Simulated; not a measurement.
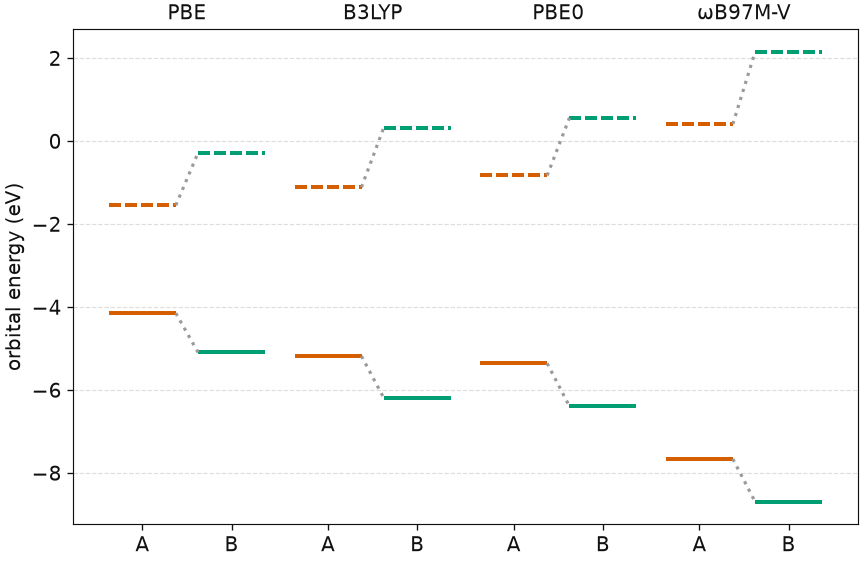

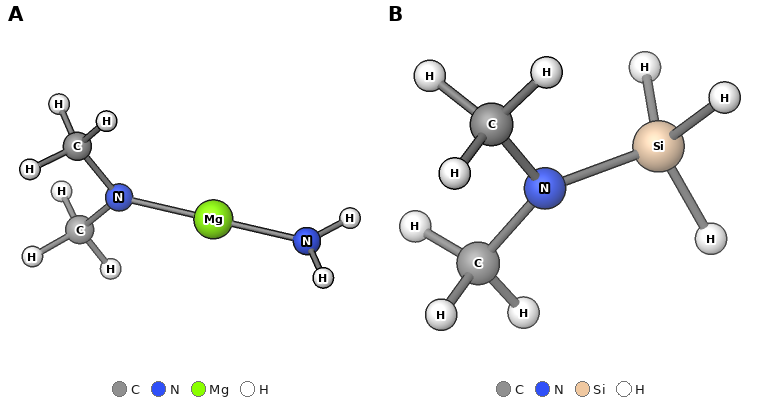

One change: A, C₂H₈MgN₂ (SMILES C[N](C)[Mg][NH2]), becomes B, C₂H₉NSi (SMILES CN(C)[SiH3]). MgNH₂ (bound through Mg) on N is replaced by SiH₃. HOMO (solid) and LUMO (dashed) computed in def2-TZVPP at PBE0-D4/def2-TZVP geometries, both minima by their frequencies, gas phase. Empty levels above zero depend strongly on the basis.

### What does the change do to HOMO and LUMO?

PBE: the HOMO falls by 0.95 eV, the LUMO rises by 1.27 eV, and the separation goes from 2.60 to 4.82 eV. B3LYP: the HOMO falls by 1.01 eV, the LUMO rises by 1.44 eV, and the separation goes from 4.07 to 6.52 eV. PBE0: the HOMO falls by 1.04 eV, the LUMO rises by 1.39 eV, and the separation goes from 4.53 to 6.96 eV. ωB97M-V: the HOMO falls by 1.03 eV, the LUMO rises by 1.75 eV, and the separation goes from 8.08 to 10.85 eV.

### Do the functionals agree on the effect?

They agree on the direction for both levels; the HOMO shift lies between −1.04 and −0.95 eV and the LUMO shift between 1.27 and 1.75 eV, while the separations themselves differ by up to 6.0 eV between functionals.

Note: one conformer of each flexible molecule.
